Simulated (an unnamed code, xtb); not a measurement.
# Redistribution: C2H3Cl + CH2BrF → C2H4 + CHBrClF

Gas-phase species: C2H3Cl `C=CCl`, singlet; CH2BrF (bromofluoromethane) `FCBr`, singlet; C2H4 (ethylene) `C=C`, singlet; CHBrClF (bromochlorofluoromethane) `FC(Cl)Br`, singlet. The partners trade Cl for H; both sit on C, so the bond types are kept.

Shapes, held fixed at every level: PBE0-D4/def2-TZVP. Programs: unnamed code, xtb 6.7.1. The zero-point and thermal change to 298 K, harmonic and unscaled (PBE0-D4/def2-TZVP), is -2.1 kJ/mol.

```tsv
level	kind	ΔH(298 K) (kJ/mol)	less CCSD(T)/def2-TZVPP
GFN0-xTB	semi-empirical	-4.0	-17.2
HF/def2-SVP	Hartree–Fock	+20.2	+7.0
r2SCAN-D4/def2-TZVPP	meta-GGA	+13.2	0.0
PBE0-D4/def2-TZVPP	global hybrid	+15.3	+2.1
wB97M-V/def2-TZVPP	range-separated hybrid	+11.3	-1.9
wB97X-V/def2-TZVPP	range-separated hybrid	+13.2	0.0
CCSD(T)/def2-SVP	coupled cluster or CI	+10.6	-2.6
CCSD/def2-SVP	coupled cluster or CI	+12.0	-1.2
CCSD(T)/def2-TZVPP	coupled cluster or CI	+13.2	0.0
```

The highest level, CCSD(T)/def2-TZVPP, gives ΔH(298 K) = +13.2 kJ/mol; the levels span -4.0 to +20.2. They disagree on the sign: 8 of 9 are positive. The column of differences is taken from that level and isn't an error. No measured value is set beside it here. Relativity is left out for Br. Outer-core shells of Br are correlated, in sets that cover them unevenly.

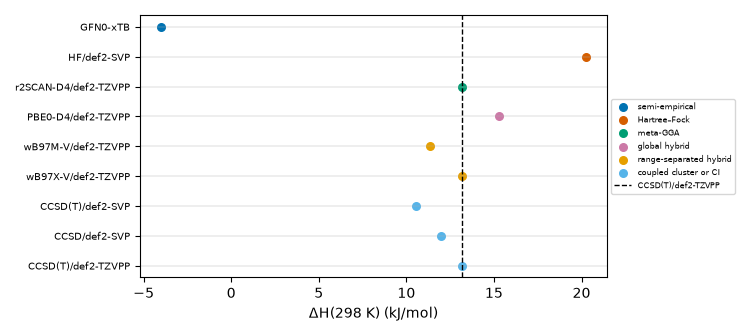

The values of the table, level by level.

The unnamed code was a development build.
